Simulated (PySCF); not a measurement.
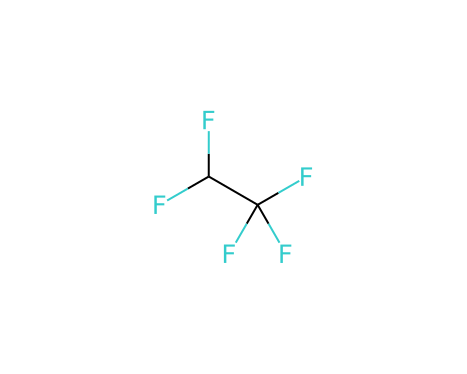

(Drawn from a calculation with PySCF.)

Question: Write the SMILES.

Answer: FC(F)C(F)(F)F

Question: What is the molecular formula?

Answer: C2HF5.

The PBE0-D3(BJ)/def2-SVP geometry optimisation behind this (8 atoms in its input) took 18 s of wall time on one thread (processor not recorded).
